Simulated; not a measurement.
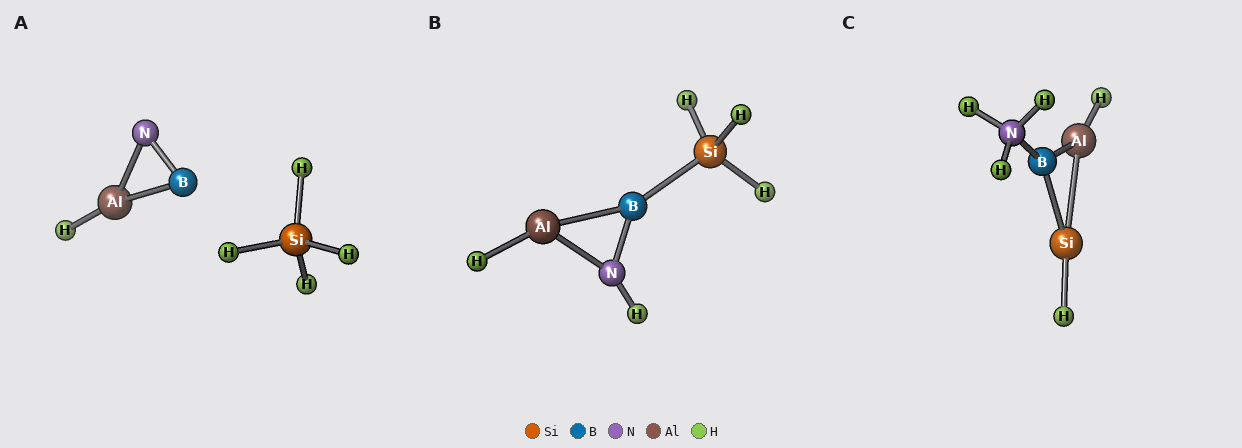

3 stationary structures of one formula. Geometries: PBE-D4/def2-SVP. Electronic energies: PBE-D4/def2-SVP, without zero-point energy. No frequency run is at hand to confirm each as a minimum. Each is one conformer, not always the lowest.

Question: Which is lowest in energy, and by how much?

Answer: B is lowest; C lies 36.6 kcal/mol above it, A lies 50.4 kcal/mol above it.

Timing: 3 timed runs behind this (inputs of 9 atoms) needed 18 to 56 s of wall time each, on 2 threads of Arm Neoverse V1. The hosts were shared, and the program was a development build.
